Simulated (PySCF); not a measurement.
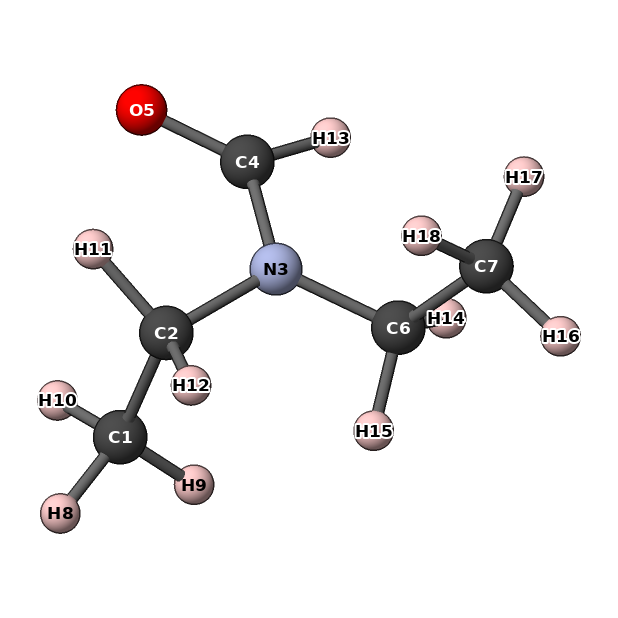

The questions are on isotropic NMR shieldings of the H atoms. Geometry: a frame of a GFN2-xTB molecular-dynamics simulation, not a minimum. Properties computed with GIAO PBE0/pcSseg-1 NMR shielding, non-relativistic, gas phase (PySCF 2.14.0).

List the isotropic NMR shieldings of the H atoms.

| atom | σ (ppm) |
| --- | --- |
| H8 | 31.57 |
| H9 | 31.14 |
| H10 | 28.53 |
| H11 | 24.87 |
| H12 | 29.73 |
| H13 | 23.51 |
| H14 | 29.12 |
| H15 | 28.83 |
| H16 | 30.33 |
| H17 | 29.50 |
| H18 | 30.39 |

Cost: the PBE0/pcSseg-1 NMR shielding run behind this (18 atoms in its input) took 59 s (wall time) on one thread (processor not recorded).
